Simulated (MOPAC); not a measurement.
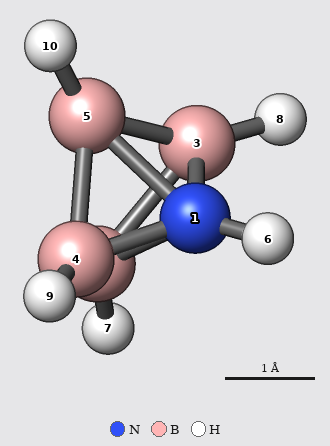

The input geometry (ball-and-stick view, seen at a tilt; atoms are numbered from 1 in the order of the input). Bond lengths as drawn: B–B 1.54 to 1.78 Å, B–H 1.14 to 1.19 Å, B–N 1.48 to 1.71 Å and H–N 0.98 Å.

## Property calculation, with input and output: B$_{4}$NH$_{5}$

System: B$_{4}$NH$_{5}$ (closo-2-NB4 (H on N)).
Method: PM3, closed shell, in an applied electric field, COSMO solvent dmso (MOPAC 23.2.5).

The atoms were displaced at random from an optimised geometry.

Input (job.mop)
```
DISP FIELD=(0,0.1,-0.5) BONDS EPS=46.8 1SCF MULLIK PM3 AUX(PRECISION=9) THREADS=1
B4H5N charge 0

N   0.07874 1  0.47129 1  0.58358 1
B   0.60805 1 -0.96004 1 -0.11576 1
B   0.72564 1  0.69256 1 -0.76148 1
B  -0.70713 1 -0.77797 1  0.65915 1
B  -0.78197 1  0.10757 1 -0.84703 1
H   0.21478 1  1.09439 1  1.32609 1
H   1.64804 1 -1.48223 1 -0.07427 1
H   1.56910 1  1.45901 1 -0.98430 1
H  -1.52323 1 -1.01489 1  1.48900 1
H  -1.84189 1  0.39412 1 -1.15537 1
```

File mol.xyz
```
10
B4H5N charge 0
N      0.078737     0.471290     0.583583
B      0.608051    -0.960038    -0.115763
B      0.725637     0.692558    -0.761477
B     -0.707127    -0.777970     0.659150
B     -0.781973     0.107570    -0.847026
H      0.214784     1.094390     1.326089
H      1.648045    -1.482234    -0.074268
H      1.569104     1.459006    -0.984302
H     -1.523227    -1.014890     1.488996
H     -1.841892     0.394116    -1.155366
```

Machine: 1 thread of Intel Xeon (Granite Rapids), 64 GiB of memory available, shared host.

Run as:
```bash
obabel mol.xyz -omop -xk "DISP FIELD=(0,0.1,-0.5) BONDS EPS=46.8 1SCF MULLIK PM3 AUX(PRECISION=9) THREADS=1" -O job.mop
mopac job.mop
```

Log
```
MOPAC v23.2.5
PM3 CALCULATION RESULTS

 *  PM3        - The PM3 Hamiltonian to be used
 *  FIELD      - AN EXTERNAL ELECTRIC FIELD IS TO BE USED
 *  EPS=46.8   - USE COSMO IMPLICIT SOLVATION MODEL
 *  1SCF       - DO 1 SCF AND THEN STOP
 *  THREADS=1  - MULTI-THREADING NOT USED
 *  AUX        - OUTPUT AUXILIARY INFORMATION
 *  DISP       - PRINT DISPERSION AND HYDROGEN BOND ENERGIES
 *  BONDS      - FINAL BOND-ORDER MATRIX TO BE PRINTED
 *  MULLIK     - THE MULLIKEN ANALYSIS TO BE PERFORMED
DISP FIELD=(0,0.1,-0.5) BONDS EPS=46.8 1SCF MULLIK PM3 AUX(PRECISION=9) THREADS=1
 B4H5N charge 0

   ATOM   CHEMICAL          X               Y               Z
  NUMBER   SYMBOL      (ANGSTROMS)     (ANGSTROMS)     (ANGSTROMS)

     1       N          0.07874000  *   0.47129000  *   0.58358000  *
     2       B          0.60805000  *  -0.96004000  *  -0.11576000  *
     3       B          0.72564000  *   0.69256000  *  -0.76148000  *
     4       B         -0.70713000  *  -0.77797000  *   0.65915000  *
     5       B         -0.78197000  *   0.10757000  *  -0.84703000  *
     6       H          0.21478000  *   1.09439000  *   1.32609000  *
     7       H          1.64804000  *  -1.48223000  *  -0.07427000  *
     8       H          1.56910000  *   1.45901000  *  -0.98430000  *
     9       H         -1.52323000  *  -1.01489000  *   1.48900000  *
    10       H         -1.84189000  *   0.39412000  *  -1.15537000  *

          CARTESIAN COORDINATES

    NO.       ATOM           X           Y           Z

     1         N          0.0787      0.4713      0.5836
     2         B          0.6081     -0.9600     -0.1158
     3         B          0.7256      0.6926     -0.7615
     4         B         -0.7071     -0.7780      0.6592
     5         B         -0.7820      0.1076     -0.8470
     6         H          0.2148      1.0944      1.3261
     7         H          1.6480     -1.4822     -0.0743
     8         H          1.5691      1.4590     -0.9843
     9         H         -1.5232     -1.0149      1.4890
    10         H         -1.8419      0.3941     -1.1554

           Empirical Formula: H5 N B4  =    10 atoms

      MOLECULAR POINT GROUP   :   C1

      RHF CALCULATION, NO. OF DOUBLY OCCUPIED LEVELS = 11

          THE ELECTRIC FIELD IS   0.00000   0.10000  -0.50000 VOLTS/ANGSTROM

 -------------------------------------------------------------------------------
 DISP FIELD=(0,0.1,-0.5) BONDS EPS=46.8 1SCF MULLIK PM3 AUX(PRECISION=9) THREADS=1
 B4H5N charge 0

     1SCF WAS SPECIFIED, SO BFGS WAS NOT USED
     SCF FIELD WAS ACHIEVED

                              PM3 CALCULATION

          FINAL HEAT OF FORMATION =         43.89121 KCAL/MOL =     183.64083 KJ/MOL

          TOTAL ENERGY            =     -14318.36181 KCAL/MOL = ELECTRONIC ENERGY + CORE-CORE REPULSION + SOLVATION ENERGY
          ENERGY OF ATOMS         =      14362.25302 KCAL/MOL
                              SUM =         43.89121 KCAL/MOL
          DISPERSION ENERGY       =          0.00000 KCAL/MOL
                              SUM =         43.89121 KCAL/MOL = FINAL HEAT OF FORMATION

          VAN DER WAALS AREA      =        108.50 SQUARE ANGSTROMS

          TOTAL ENERGY            =       -620.90293 EV
          ELECTRONIC ENERGY       =       -870.45555 EV
          CORE-CORE REPULSION     =        249.55262 EV

          DIELECTRIC ENERGY       =         -0.93961 EV
          COSMO AREA              =        108.50 SQUARE ANGSTROMS
          COSMO VOLUME            =         96.66 CUBIC ANGSTROMS

          IONIZATION POTENTIAL    =         11.541306 EV
          HOMO LUMO ENERGIES (EV) =        -11.541 -0.611
          NO. OF FILLED LEVELS    =         11
          MOLECULAR WEIGHT        =         62.2862         POINT GROUP:  C1

          MOLECULAR DIMENSIONS (Angstroms)

            Atom       Atom       Distance
            H     9    H     8     4.66904
            H    10    H     7     4.03915
            H     6    H    10     2.55857

          SCF CALCULATIONS        =          2

          WALL-CLOCK TIME         =      0.008 SECONDS
          COMPUTATION TIME        =      0.006 SECONDS

   ATOM   CHEMICAL          X               Y               Z
  NUMBER   SYMBOL      (ANGSTROMS)     (ANGSTROMS)     (ANGSTROMS)

     1       N          0.07874000  *   0.47129000  *   0.58358000  *
     2       B          0.60805000  *  -0.96004000  *  -0.11576000  *
     3       B          0.72564000  *   0.69256000  *  -0.76148000  *
     4       B         -0.70713000  *  -0.77797000  *   0.65915000  *
     5       B         -0.78197000  *   0.10757000  *  -0.84703000  *
     6       H          0.21478000  *   1.09439000  *   1.32609000  *
     7       H          1.64804000  *  -1.48223000  *  -0.07427000  *
     8       H          1.56910000  *   1.45901000  *  -0.98430000  *
     9       H         -1.52323000  *  -1.01489000  *   1.48900000  *
    10       H         -1.84189000  *   0.39412000  *  -1.15537000  *

                             CARTESIAN COORDINATES

   1    N        0.078740000     0.471290000     0.583580000
   2    B        0.608050000    -0.960040000    -0.115760000
   3    B        0.725640000     0.692560000    -0.761480000
   4    B       -0.707130000    -0.777970000     0.659150000
   5    B       -0.781970000     0.107570000    -0.847030000
   6    H        0.214780000     1.094390000     1.326090000
   7    H        1.648040000    -1.482230000    -0.074270000
   8    H        1.569100000     1.459010000    -0.984300000
   9    H       -1.523230000    -1.014890000     1.489000000
  10    H       -1.841890000     0.394120000    -1.155370000

           Empirical Formula: H5 N B4  =    10 atoms

      MOLECULAR POINT GROUP   :   C1

                  EIGENVALUES
 -38.62723 -23.39878 -23.11701 -21.74890 -17.27346 -16.70711 -14.83510 -13.94768
 -12.90881 -12.46087 -11.54131  -0.61143  -0.20679   1.26533   1.42472   1.99979
   2.44696   3.00080   3.22030   3.77426   4.10643   4.10942   4.43078   4.99140
   5.13753

              NET ATOMIC CHARGES AND DIPOLE CONTRIBUTIONS

  ATOM NO.   TYPE          CHARGE      No. of ELECS.   s-Pop       p-Pop
    1          N           0.836526        4.1635     1.09397     3.06950
    2          B          -0.346461        3.3465     0.89799     2.44847
    3          B          -0.434647        3.4346     0.92161     2.51304
    4          B          -0.382910        3.3829     0.93209     2.45082
    5          B          -0.363791        3.3638     0.89883     2.46497
    6          H           0.084667        0.9153     0.91533
    7          H           0.176715        0.8233     0.82329
    8          H           0.111072        0.8889     0.88893
    9          H           0.177634        0.8224     0.82237
   10          H           0.141196        0.8588     0.85880
 DIPOLE           X         Y         Z       TOTAL
 POINT-CHG.     0.231     2.655     4.833     5.519
 HYBRID         0.229     0.784     0.889     1.207
 SUM            0.460     3.439     5.722     6.692

          ATOMIC ORBITAL ELECTRON POPULATIONS

     Atom    s        px        py        pz
    1  N   1.09397   1.03968   1.01648   1.01335
    2  B   0.89799   0.92520   0.82028   0.70298
    3  B   0.92161   0.88118   0.78299   0.84887
    4  B   0.93209   0.85362   0.80367   0.79354
    5  B   0.89883   0.95020   0.76131   0.75345
    6  H   0.91533
    7  H   0.82329
    8  H   0.88893
    9  H   0.82237
   10  H   0.85880

          BONDING CONTRIBUTION OF EACH M.O.

  2.3402  2.1039  2.0284  2.1468  2.0418  1.9879  2.0551  2.2022  2.3406  2.1682
  2.2849 -1.3147 -1.4558 -1.5633 -1.6427 -1.6259 -1.5641 -1.8638 -1.7630 -1.7936
 -1.7222 -1.8671 -1.7762 -1.8420 -1.9054

            (VALENCIES)   BOND ORDERS

     1  N     (3.970)     3  B 0.977     4  B 0.970     6  H 0.949     2  B 0.529     5  B 0.521     7  H 0.011

     2  B     (3.642)     4  B 1.092     7  H 0.904     3  B 0.635     1  N 0.529     5  B 0.445     6  H 0.018

     3  B     (3.805)     5  B 1.109     1  N 0.977     8  H 0.965     2  B 0.635     4  B 0.077     7  H 0.023
                          9  H 0.011

     4  B     (3.733)     2  B 1.092     1  N 0.970     9  H 0.942     5  B 0.609     3  B 0.077    10  H 0.023

     5  B     (3.653)     3  B 1.109    10  H 0.924     4  B 0.609     1  N 0.521     2  B 0.445     6  H 0.022
                          7  H 0.013

     6  H     (0.993)     1  N 0.949     5  B 0.022     2  B 0.018

     7  H     (0.969)     2  B 0.904     3  B 0.023     5  B 0.013     1  N 0.011

     8  H     (0.988)     3  B 0.965

     9  H     (0.968)     4  B 0.942     3  B 0.011

    10  H     (0.980)     5  B 0.924     4  B 0.023

           MULLIKEN POPULATION ANALYSIS

        MULLIKEN POPULATIONS AND CHARGES

      NO.  ATOM   POPULATION      CHARGE
        1    N     4.414469      0.585531
        2    B     3.447188     -0.447188
        3    B     3.387923     -0.387923
        4    B     3.362873     -0.362873
        5    B     3.463065     -0.463065
        6    H     0.870183      0.129817
        7    H     0.736343      0.263657
        8    H     0.819284      0.180716
        9    H     0.710145      0.289855
       10    H     0.788527      0.211473

 *                    *
 * JOB ENDED NORMALLY *
 *                    *

 TOTAL JOB TIME:             0.01 SECONDS

 == MOPAC DONE ==
```

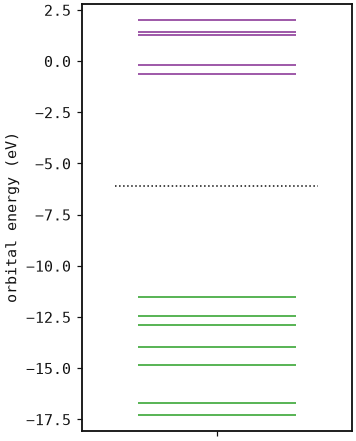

Orbital energies near the frontier; the dotted line parts filled from empty levels, and levels within 0.02 eV of each other stand side by side. Highest filled −11.54 eV, lowest empty −0.61 eV, 10.93 eV apart.

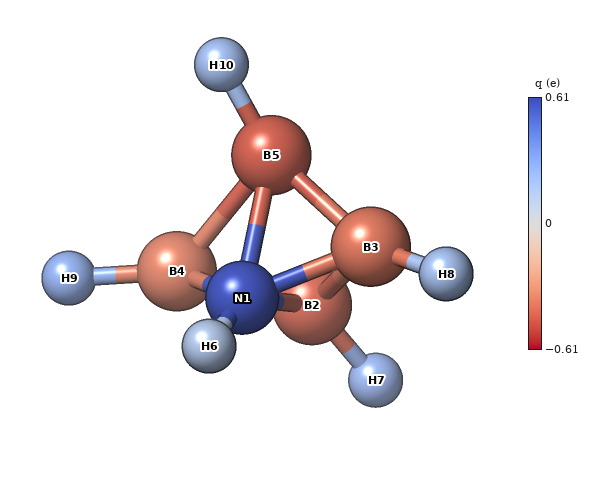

Mulliken charges, as the colour of each atom (ball-and-stick view, seen at a tilt; atoms are numbered from 1 in the order of the input). By element: N +0.59, B −0.46 to −0.36 and H +0.13 to +0.29 e.

Key numbers

```tsv
quantity	value
outcome	converged
total energy	−22.817762 hartree
dispersion energy	0.000000 hartree
heat of formation	43.89 kcal/mol
basis functions	25
HOMO	−11.54 eV
LUMO	−0.61 eV
dipole moment	6.69 D
peak memory	0.07 GiB
```

Remarks

MOPAC's energies along a path are heats of formation.
